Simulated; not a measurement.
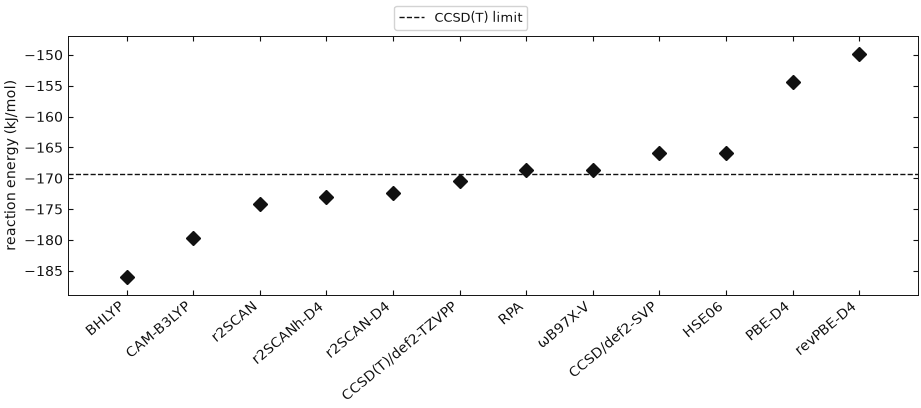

Electronic reaction energy of C₂H₆F₂OSi (C[Si](F)(F)CO) + HF (F) → CH₃F₃Si (C[Si](F)(F)F) + CH₄O (CO) (SMILES in brackets) at several levels (functionals in def2-TZVPP unless a basis is named), isolated molecules at PBE0-D4 triple-zeta geometries, minima by their frequencies, no zero-point or thermal terms. The line is frozen-core CCSD(T) at the basis limit (MP2 extrapolated from triple and quadruple zeta, plus CCSD(T) less MP2 in a smaller set). RPA holds a correlation term that converges slowly with the basis, so part of the distance to the limit is basis error. No dispersion term is added to BHLYP, CAM-B3LYP, r2SCAN and HSE06. The distance of CCSD(T)/def2-TZVPP and CCSD/def2-SVP to the limit includes basis error.

> Which level comes closest to the line (CCSD(T) limit), and which misses most?

Closest RPA (−168.7 kJ/mol), against −169.2 kJ/mol; farthest revPBE-D4 (−149.9 kJ/mol).

> Give the values.

| level | kJ/mol | less CCSD(T) limit |
| --- | --- | --- |
| BHLYP | −186.0 | −16.8 |
| CAM-B3LYP | −179.7 | −10.5 |
| r2SCAN | −174.1 | −4.9 |
| r2SCANh-D4 | −173.0 | −3.8 |
| r2SCAN-D4 | −172.4 | −3.1 |
| CCSD(T)/def2-TZVPP | −170.5 | −1.3 |
| RPA | −168.7 | 0.5 |
| ωB97X-V | −168.6 | 0.6 |
| CCSD/def2-SVP | −165.9 | 3.3 |
| HSE06 | −165.9 | 3.4 |
| PBE-D4 | −154.4 | 14.9 |
| revPBE-D4 | −149.9 | 19.4 |
| CCSD(T) limit | −169.2 | 0.0 |

Known limits of this run: one conformer of each flexible molecule.
